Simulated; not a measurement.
## 1T-IrSeTe monolayer in a perpendicular field

What dipole does a perpendicular field induce in the 1T-IrSeTe monolayer? A positive field points along +c.

Program: an electronic-structure code. Level of theory: plane-wave DFT, PBEsol-D3(BJ), built-in PAW. Results are calculated unless marked as measured.

## Step 1: Starting point

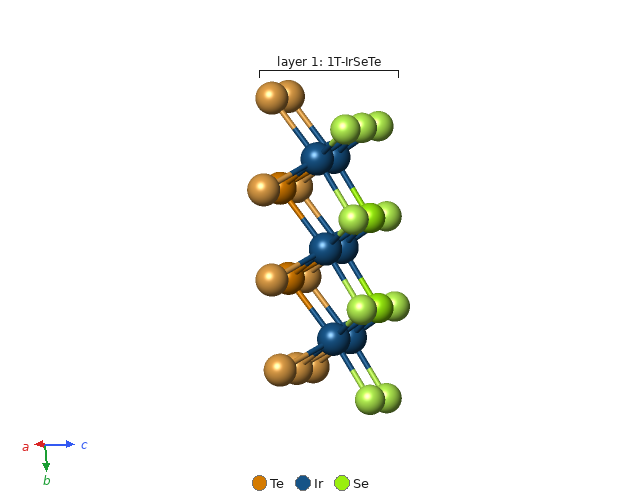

The cell as given, from the side, with the c axis across the page (tellurium orange, iridium blue, selenium green). 1×2×1 cells are drawn. Some periodic images of atoms are drawn too.

The cell holds 3 atoms: 1 Te, 1 Ir and 1 Se. Cell: a = 3.685 Å, b = 3.685 Å, c = 36.803 Å, α = 90.0°, β = 90.0°, γ = 120.0°. Vacuum lies along c.

## Step 2: Relaxing the slab

The starting cell is a guess, so the in-plane lattice and the atoms are relaxed first, with the slab cut off from its images along the normal.

input.yaml reads:

```yaml
crystal:
  lattice:
    - [3.685307, 0.0, 0.0]
    - [-1.8426535, 3.1915694827, 0.0]
    - [0.0, 0.0, 36.8028290176]
  atoms:
    - { symbol: Te, position: [0.6666666667, 0.3333333333, 0.4605624201] }
    - { symbol: Ir, position: [0.0, 0.0, 0.5043453142], spin: 1.0 }
    - { symbol: Se, position: [0.3333333333, 0.6666666667, 0.5394375799] }
  periodic: [true, true, false]
magnetization:
  spin_polarized: true
kpoints:
  mp_grid: { grid: [12, 12, 1] }
hamiltonian:
  xc: pbesol
  dispersion: d3bj
scf:
  occupations: { method: fermi_dirac, width: 0.05 }
  convergence: { dr2_threshold: 1.0e-09 }
relax:
  f_tol: 0.004
  max_steps: 90
  cell: {}
output:
  write_potential: true
  write_density: true
  volumetric_format: npy
```

Started as:

```
> dft run input.yaml --threads 4 --pin off --max-ram 6144MiB --backend cpu --events-out ev --progress --plain --runs-dir out
```

Numbers of over 12 decimals in the logs are rounded to 6 here.

The log of the run:

```text
Warning: relax.cell: scf.convergence.dr2_threshold = 1e-9 eV is looser than the 1.80198582388e-10 eV advised for a relaxation that steers and ends on the stress (1e-10 eV for each atom of the cell: 3, times the square of relax.cell.stress_2d_tol = 0.05 N/m over 12.9 Å (the atoms' height at the walk's start and 5 Å past either face), 3.875e-2 GPa, over a crystal's default 0.05). What an SCF threshold leaves in a stress goes as its square root, and in the free energy as the threshold itself, and one threshold admits the most on a small cell: [figures from the program's tests cut] Set scf.convergence.dr2_threshold to 1.80198582388e-10 eV or tighter. [rest of the remark cut]
Engine: dft, x86_64-unknown-linux-gnu
Pseudopotentials: kind: paw
Pseudopotential: Te, paw, valence charge 16, recommended cutoff 420 eV (normal), Te.paw
Pseudopotential: Ir, paw, valence charge 17, recommended cutoff 420 eV (normal), Ir.paw
Pseudopotential: Se, paw, valence charge 16, recommended cutoff 420 eV (normal), Se.paw
Functional definition: PBEsol
  exchange = pbesol_x
  correlation = pbesol_c
Crystal: 3 atoms, lattice volume = 432.872 Å³
Basis set: ecut = 420 eV, 8475 PW (Γ), exchange–correlation on 50×50×500 points (8 copies of the dense FFT grid, shifted against one another)
Bands: 30, of which v1, the nominal top of the filled ones, is band 25 counted from 1 (24 counted from 0)
Symmetry: 6 space group operations
Space group: P3m1 (ITA 156), of the structure as read, at distance tolerance 7.6e-5 Å
Magnetic group: BNS 156.49 (UNI 1279), of the structure as read, at distance tolerance 7.6e-5 Å
k-points: 19 of 144 (time reversal used)
Non-local potential: Te, projectors of the file, l = 0: 2, l = 1: 2, l = 2: 2, l = 3: 2
Non-local potential: Ir, projectors of the file, l = 0: 3, l = 1: 2, l = 2: 2, l = 3: 1
Non-local potential: Se, projectors of the file, l = 0: 2, l = 1: 2, l = 2: 3, l = 3: 1
PAW form: soft (Blöchl's): semilocal exchange-correlation on the pseudo side does not see the compensation charge
PAW frozen core: Te, regenerated for the run's functional, and the local potential with it (the file was generated under x = pbe(κ = 0.804, μ = 0.219515), c = pbe(β = 0.066725))
PAW frozen core: Ir, regenerated for the run's functional, and the local potential with it (the file was generated under x = pbe(κ = 0.804, μ = 0.219515), c = pbe(β = 0.066725))
PAW frozen core: Se, regenerated for the run's functional, and the local potential with it (the file was generated under x = pbe(κ = 0.804, μ = 0.219515), c = pbe(β = 0.066725))
PAW one-centre angular grid: Te, 590 points (default); XC on 64 Gauss nodes
PAW one-centre angular grid: Ir, 590 points (default); XC on 64 Gauss nodes
PAW one-centre angular grid: Se, 590 points (default); XC on 64 Gauss nodes
Initial density: superposition of atomic densities (neutral atoms: chi_scale 0, normalization atom)
Starting moments: Σ|m| = 1 μB on 1 of 3 sites
Initial wavefunctions: pseudopotential atomic-orbital guess
Functional: x = pbesol(κ = 0.804, μ = 0.123457), c = pbesol(β = 0.046)
iter 1 solved again at ethr=2.94e-3 eV; its pass at ethr=3.10e-3 eV (dr2=1.44e0 eV) is discarded
SCF iter   1: F=—  HF=-24125.228608 eV  |F-HF|=—  |Δ(HF+E_count)|=         —  Δρ=8.68e-3 (↑8.68e-3 ↓8.56e-3)  dr2=1.49e0  dr2_m=4.99e-2  M=0.686 μB ∫|m|=0.708 μB  β_m=0.30  ethr=2.94e-3  ⟨swp⟩=1.7  Hψ=10518  notcnv=0
Mixer restart at iter 1: flushing history
preconditioner: auto → LDOS  [metal: Δε(μ)=0.025 eV  Ē_g=8.969 eV  σ=0.050 eV  W_gap=0.12  n_scr=22 (ndim 8)  ℏωp=8.2 eV  f_vac=0.808  D(μ)=3.09/eV (n_scr^D=12)]
spin=Collinear: LDOS preconditioning applied to the charge; magnetization (m = ρ↑ − ρ↓) channel mixes plain (no charge-response kernel on spin).
SCF iter   2: F=—  HF=-24125.423748 eV  |F-HF|=—  |Δ(HF+E_count)|=   1.95e-1  Δρ=6.46e-3 (↑6.36e-3 ↓6.46e-3)  dr2=6.65e-1  dr2_m=3.89e-2  M=0.602 μB ∫|m|=0.624 μB  β_m=0.61  ethr=2.94e-3  ⟨swp⟩=3.5  Hψ=1898  notcnv=0  defer=4
SCF iter   3: F=—  HF=-24125.804819 eV  |F-HF|=—  |Δ(HF+E_count)|=   3.81e-1  Δρ=2.26e-3 (↑2.26e-3 ↓1.70e-3)  dr2=1.76e-2  dr2_m=1.32e-2  M=0.331 μB ∫|m|=0.351 μB  β_m=0.71  ethr=1.36e-3  ⟨swp⟩=4.6  Hψ=2303  notcnv=0  defer=25
SCF iter   4: F=—  HF=-24125.857872 eV  |F-HF|=—  |Δ(HF+E_count)|=         —  Δρ=2.23e-3 (↑2.03e-3 ↓2.23e-3)  dr2=2.70e-3  dr2_m=1.76e-2  M=0.080 μB ∫|m|=0.092 μB  β_m=0.71  ethr=3.58e-5  ⟨swp⟩=3.4  Hψ=2847  notcnv=0  defer=32
SCF iter   5: F=—  HF=-24125.855516 eV  |F-HF|=—  |Δ(HF+E_count)|=   2.36e-3  Δρ=5.65e-4 (↑5.22e-4 ↓5.65e-4)  dr2=3.70e-4  dr2_m=1.02e-3  M=0.030 μB ∫|m|=0.035 μB  β_m=0.80  ethr=5.51e-6  ⟨swp⟩=3.4  Hψ=2719  notcnv=0  defer=32
SCF iter   6: F=—  HF=-24125.855892 eV  |F-HF|=—  |Δ(HF+E_count)|=   3.77e-4  Δρ=1.05e-4 (↑9.15e-5 ↓1.05e-4)  dr2=4.40e-5  dr2_m=3.08e-5  M=0.009 μB ∫|m|=0.010 μB  β_m=0.84  ethr=7.55e-7  ⟨swp⟩=3.1  Hψ=2483  notcnv=0  defer=32
SCF iter   7: F=—  HF=-24125.855952 eV  |F-HF|=—  |Δ(HF+E_count)|=   5.93e-5  Δρ=3.31e-5 (↑3.03e-5 ↓3.31e-5)  dr2=9.25e-6  dr2_m=2.88e-6  M=0.003 μB ∫|m|=0.003 μB  β_m=0.92  ethr=8.98e-8  ⟨swp⟩=3.1  Hψ=2309  notcnv=0  defer=32
SCF iter   8: F=—  HF=-24125.855962 eV  |F-HF|=—  |Δ(HF+E_count)|=   1.05e-5  Δρ=1.07e-5 (↑9.25e-6 ↓1.07e-5)  dr2=1.39e-6  dr2_m=9.35e-8  M=0.000 μB ∫|m|=0.001 μB  β_m=0.82  ethr=1.89e-8  ⟨swp⟩=3.0  Hψ=2288  notcnv=0  defer=32
SCF iter   9: F=—  HF=-24125.855962 eV  |F-HF|=—  |Δ(HF+E_count)|=   3.76e-8  Δρ=2.55e-6 (↑1.98e-6 ↓2.55e-6)  dr2=1.51e-7  dr2_m=7.07e-9  M=0.000 μB ∫|m|=0.000 μB  β_m=0.76  ethr=2.83e-9  ⟨swp⟩=3.2  Hψ=2398  notcnv=0  defer=32
SCF iter  10: F=—  HF=-24125.855962 eV  |F-HF|=—  |Δ(HF+E_count)|=   1.88e-7  Δρ=1.52e-6 (↑1.52e-6 ↓1.12e-6)  dr2=1.21e-8  dr2_m=5.28e-9  M=0.000 μB ∫|m|=0.000 μB  β_m=0.78  ethr=3.07e-10  ⟨swp⟩=3.9  Hψ=2456  notcnv=0  defer=32
SCF iter  11: F=—  HF=-24125.855962 eV  |F-HF|=—  |Δ(HF+E_count)|=   9.07e-8  Δρ=3.24e-7 (↑2.95e-7 ↓3.24e-7)  dr2=1.01e-9  dr2_m=2.25e-10  M=0.000 μB ∫|m|=0.000 μB  β_m=0.74  ethr=2.47e-11  ⟨swp⟩=3.4  Hψ=2425  notcnv=0  defer=32
SCF iter  12: F=-24125.855962 eV  HF=-24125.855962 eV  |F-HF|=3.34e-9  |Δ(HF+E_count)|=   1.73e-8  Δρ=8.64e-8 (↑6.35e-8 ↓8.64e-8)  dr2=6.96e-11  dr2_m=1.09e-11  M=0.000 μB ∫|m|=0.000 μB  ethr=2.04e-12  ⟨swp⟩=8.1  Hψ=8222  notcnv=0
[...]
relax step   7: F+E_penalty+E_count = -24125.88531750 eV  Δ(F+E_penalty+E_count) = -3.769e-6 eV  max|allowed force component| = 4.567e-4 eV/Å  Δτ_max = 0.0005 Å  P = +0.001 N/m  Ω = 425.359 Å³  energy of the carried Pulay correction = +2.479e-4 eV  fix = [c, alpha, beta]  reactions: c +0.000 N/m  (5 SCF iters, accepted)
Initial wavefunctions: pseudopotential atomic-orbital guess (no wavefunctions were taken with the density)
iter 1 solved again at ethr=3.50e-7 eV; its pass at ethr=3.10e-3 eV (dr2=1.72e-4 eV) is discarded
SCF iter   1: F=—  HF=-24125.885100 eV  |F-HF|=—  |Δ(HF+E_count)|=         —  Δρ=5.50e-6 (↑5.50e-6 ↓5.50e-6)  dr2=1.81e-7  dr2_m=1.63e-11  M=0.000 μB ∫|m|=0.000 μB  β_m=0.65  ethr=3.50e-7  ⟨swp⟩=6.1  Hψ=13104  notcnv=0
eigensolver tolerance schedule: the retry pair's looser diagonalisation over-reported the residual by 946.81 of it (diagonalisation noise at 0.12 of the residual, at the tolerance the schedule requests for it); recorded, not acted on — ethr = c·dr2/N_el stays at c = 1.0e-1
spin=Collinear: LDOS preconditioning applied to the charge; magnetization (m = ρ↑ − ρ↓) channel mixes plain (no charge-response kernel on spin).
SCF iter   2: F=—  HF=-24125.885061 eV  |F-HF|=—  |Δ(HF+E_count)|=   3.84e-5  Δρ=2.16e-6 (↑2.16e-6 ↓2.16e-6)  dr2=4.83e-8  dr2_m=4.12e-12  M=0.000 μB ∫|m|=0.000 μB  β_m=0.51  ethr=3.70e-10  ⟨swp⟩=4.6  Hψ=3264  notcnv=0
SCF iter   3: F=—  HF=-24125.885061 eV  |F-HF|=—  |Δ(HF+E_count)|=   1.85e-8  Δρ=8.70e-7 (↑8.68e-7 ↓8.70e-7)  dr2=5.63e-9  dr2_m=1.15e-12  M=0.000 μB ∫|m|=0.000 μB  β_m=0.60  ethr=9.85e-11  ⟨swp⟩=2.6  Hψ=1956  notcnv=0
SCF iter   4: F=—  HF=-24125.885061 eV  |F-HF|=—  |Δ(HF+E_count)|=   4.84e-8  Δρ=1.72e-7 (↑1.72e-7 ↓1.71e-7)  dr2=2.54e-10  dr2_m=1.50e-13  M=0.000 μB ∫|m|=0.000 μB  β_m=0.65  ethr=1.15e-11  ⟨swp⟩=2.4  Hψ=2278  notcnv=0
iter 5 met the thresholds in force, and the SCF goes on: an eigenvalue changes by 2.91 meV, over its tolerance of 0.05 meV (output.eigenvalues, Limitations)
SCF iter   5: F=-24125.885062 eV  HF=-24125.885062 eV  |F-HF|=2.30e-9  |Δ(HF+E_count)|=   1.44e-8  Δρ=5.13e-8 (↑5.06e-8 ↓5.13e-8)  dr2=7.66e-11  dr2_m=2.94e-14  M=0.000 μB ∫|m|=0.000 μB  β_m=0.65  ethr=1.00e-12  ⟨swp⟩=13.5  Hψ=8868  notcnv=0
iter 6 met the thresholds in force, and the SCF goes on: an eigenvalue changes by 0.93 meV, over its tolerance of 0.05 meV (output.eigenvalues, Limitations)
SCF iter   6: F=-24125.885062 eV  HF=-24125.885062 eV  |F-HF|=4.18e-10  |Δ(HF+E_count)|=   1.87e-9  Δρ=1.37e-8 (↑1.37e-8 ↓1.28e-8)  dr2=6.15e-12  dr2_m=6.32e-15  M=0.000 μB ∫|m|=0.000 μB  β_m=1.00  ethr=1.00e-12  ⟨swp⟩=8.4  Hψ=6669  notcnv=0
Mixer restart at iter 6: flushing history
iter 7 met the thresholds in force, and the SCF goes on: an eigenvalue changes by 0.11 meV, over its tolerance of 0.06 meV (output.eigenvalues, Limitations)
SCF iter   7: F=-24125.885062 eV  HF=-24125.885062 eV  |F-HF|=4.87e-10  |Δ(HF+E_count)|=  4.55e-10  Δρ=4.16e-8 (↑4.13e-8 ↓4.16e-8)  dr2=4.70e-10  dr2_m=6.32e-16  M=0.000 μB ∫|m|=0.000 μB  β_m=1.00  ethr=1.00e-12  ⟨swp⟩=7.9  Hψ=6152  notcnv=0  κ⁻¹=1.0e0(r=1)
SCF iter   8: F=-24125.885062 eV  HF=-24125.885062 eV  |F-HF|=1.46e-11  |Δ(HF+E_count)|=  3.64e-11  Δρ=1.39e-8 (↑1.37e-8 ↓1.39e-8)  dr2=1.12e-11  dr2_m=5.58e-16  M=0.000 μB ∫|m|=0.000 μB  ethr=1.00e-12  ⟨swp⟩=7.3  Hψ=5807  notcnv=0
the starting moments were not kept: the SCF closed with an absolute magnetisation of 4.7e-8 μB, where they sum to 1 μB in size (1 site). That is at most 0.1 of that sum. Measured as dr2_m measures the in/out step, that magnetisation stands 1.8e-16 eV from none, at or under the dr2_threshold of 1.0e-9 eV: it is no larger than a step whose dr2_m would equal this threshold.
SCF 8 converged in 8 iterations: F = -24125.885062 eV  dr2 = 1.12e-11
relax step   8: F+E_penalty+E_count = -24125.88506150 eV  Δ(F+E_penalty+E_count) = +2.560e-4 eV  max|allowed force component| = 4.968e-4 eV/Å  Δτ_max = 0.0000 Å  P = +0.003 N/m  Ω = 425.359 Å³  fix = [c, alpha, beta]  reactions: c +0.000 N/m  stress off target by 3.01e-3 N/m on what of the cell is left free  SCF on the basis re-selected at this cell (its energy is not comparable with the rows above)  (8 SCF iters)
basis re-selected at this cell: Δ(F+E_penalty+E_count) = +2.560e-4 eV, ΔP = +0.002 N/m vs the last step (what re-selecting the basis moved, of the pressure what is left beyond the Pulay correction that the steps carried, after the strain that the cell walked since its last selection, with what the two solves' SCF thresholds leave and, on support functions, any second-order correction that the steps lacked; it is no m [...]
SCF converged after 8 iterations
an eigenvalue changed by more than its tolerance at an iteration that met the thresholds in force, so the SCF went on 3 times, its first undamped step at iteration 6: the last check found none over its tolerance
Magnetization: 0.0000 μB (24.5000 up, 24.5000 down)
Absolute magnetization: 0.0000 μB (∫|ρ↑−ρ↓|, with the PAW one-centre terms)
Spin contamination: 0.0000 ħ² per cell (⟨S²⟩ above its minimum at these occupations)
Per-site moments (μB) at R_I (Å): [(9.471737328341077e-9, 1.102209), (1.042156059516826e-8, 1.007592), (4.556909335769449e-10, 1.007592)]
Free energy (F): -24125.885062 eV
Harris-Foulkes:  -24125.885062 eV  (|F-HF|=1.46e-11)
Internal energy: -24125.866572 eV  (E = F + TS)
E sigma→0 (E₀):  -24125.875817 eV
Entropy (-TS):   -0.018490 eV (-6.163 meV/atom)
Fermi energy:    -4.836485 eV
--- Per-component energies (eV) ---
  E_band       = -1669.333297
  E_kinetic    = 925.599394
  E_local      = -150673.940655  (includes V_loc(G=0)·N_el)
  E_nonlocal   = -821.720254
  E_hartree    = 74901.565866
  E_xc         = -493.152779
  E_vxc        = -501.881985  (∫ρ·V_xc dr)
  E_paw        = -15543.498098  (= ΣΔE_a)
  E_vpaw       = -400.520312  (= ΣTr[D̂ρ^β])
  E_aug_tail   = -0.000753  (compensation charges beyond the density's cutoff)
  E_ewald      = 67578.451143
  E_disp       = -0.818987  (pairwise vdW)
  E_core_change = 1.648550  (= ΣΔE_core)
  E_smearing   = -0.018490  (= −TS)
  E_closure    = 0.000000  (closes the sum)
  Σ components = -24125.885062   (vs F -24125.885062, Δ=0.00e0)
--- Forces (eV/Å), atoms counted from 1 ---
  atom   1  Te    -0.00000000    -0.00000000    -0.00047362
  atom   2  Ir    -0.00000000     0.00000000    -0.00002295
  atom   3  Se     0.00000000     0.00000000     0.00049687
  max |Σ_I F_I| component: 2.98e-7 eV/Å
--- 2D stress c σ (N/m, compression-positive) ---
        0.003007      -0.000000      -0.000000
        0.000000       0.003007       0.000000
       -0.000000       0.000000       0.000000
  P = ½ c Tr σ = 0.0030 N/m
--- Band table (eV; the first three rows and the last of 38) ---
  k-point 0 ↑: bands = [... 21 lower, -6.9161, -5.4027, -4.5421, -4.5421, -1.4162, -1.4162, -1.0269, -0.2765, ... 1 higher]
  k-point 1 ↑: bands = [... 21 lower, -6.8399, -5.6321, -4.5465, -4.5095, -2.0991, -1.5888, -0.7712, -0.1568, ... 1 higher]
  k-point 2 ↑: bands = [... 21 lower, -6.8414, -5.8364, -4.5940, -4.5274, -3.0305, -1.8934, -0.3222, 0.1543, ... 1 higher]
  k-point 18 ↓: bands = [... 21 lower, -8.1730, -6.5766, -5.6579, -5.2470, -3.6966, -2.3343, -0.0315, 2.0508, ... 1 higher]
  the weakly bound empty levels are not read free of the cell's end (no_gap_told)
--- Relaxed structure (7 steps of the walk, 6 accepted, 1 SCFs on fresh bases) ---
  F+E_penalty+E_count = -24125.88506150 eV   max|allowed force component| = 4.968e-4 eV/Å   (the final SCF, on the basis selected at the relaxed cell)
  cell:  # Å, volume = 425.3592 Å³
    - [3.653188, 0, 0]
    - [-1.826594, 3.163754, 0]
    - [0, 0, 36.8028290176]
  atoms:
    - { symbol: Te, position: [0.666667, 0.333333, 0.460573] }
    - { symbol: Ir, position: [0, 0, 0.505148] }
    - { symbol: Se, position: [0.333333, 0.666667, 0.538624] }
```

Run time: 69 s. Hardware: 4 threads of Intel Xeon Platinum 8488C (Sapphire Rapids), shared host; peak memory 1.1 GiB; 4.5 min of CPU time.

The steps of the relaxation:

| step | energy less that of the first step (eV) | largest force component (eV/Å) | volume (Å³) |
| --- | --- | --- | --- |
| 1 | 0.0000 | 0.6760 | 432.87 |
| 2 | 0.0055 | 0.7079 | 430.10 |
| 3 | -0.0262 | 0.1779 | 431.65 |
| 4 | -0.0279 | 0.0119 | 431.38 |
| 5 | -0.0281 | 0.0107 | 430.97 |
| 6 | -0.0294 | 0.0084 | 425.37 |
| 7 | -0.0294 | 0.0005 | 425.36 |
| 8* | -0.0291 | 0.0005 | 425.36 |

Relaxation steps marked * repeat the geometry before them on a plane-wave basis chosen anew for their cell, so energy and pressure can jump there. Relaxation step 2 was tried and not accepted.

The run keeps the 6 symmetry operations that it works with, so distortions that break them were not tested.

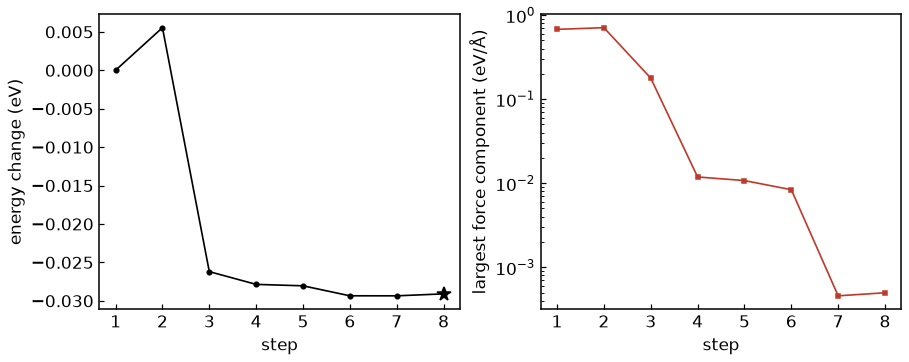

Energy and largest force along the relaxation. Stars mark steps on a basis chosen anew.

| cell as run | before | after | change |
| --- | --- | --- | --- |
| a (Å) | 3.685 | 3.653 | -0.9 % |
| b (Å) | 3.685 | 3.653 | -0.9 % |

The atoms that moved most (Å, along periodic axes as changes of fractional coordinates times the final cell, across vacuum about the mean position):

| atom | dx | dy | dz | length |
| --- | --- | --- | --- | --- |
| Se3 | 0.000 | 0.000 | -0.030 | 0.030 |
| Ir2 | 0.000 | 0.000 | 0.030 | 0.030 |

Final coordinates:

```xyz
3
Lattice="3.6532 0.0000 0.0000 -1.8266 3.1638 0.0000 0.0000 0.0000 36.8028" Properties=species:S:1:pos:R:3
Te    1.8266    1.0546   16.9504
Ir    0.0000    0.0000   18.5909
Se    0.0000    2.1092   19.8229
```

Numbers from this step:

```
energy at zero smearing : -24125.8758 eV
```

The lattice constant a goes from 3.685 to 3.653 Å.

(Part 1 of 3 ends here.)

[Logs are printed without paths, hosts, clocks, repeated set-up lines and the standing remarks that a program may print on its own settings, such as how far it seeks lower states.]

[Hosts, paths, dates, database ids (printed as entryN), source tags and the programs' standing remarks are cut or masked in the printed files.]

[Maps of the electrostatic potential energy from the program leave out the sawtooth potential of an applied field or a dipole correction, so their vacuum need not be flat; planar profiles and work functions include it.]
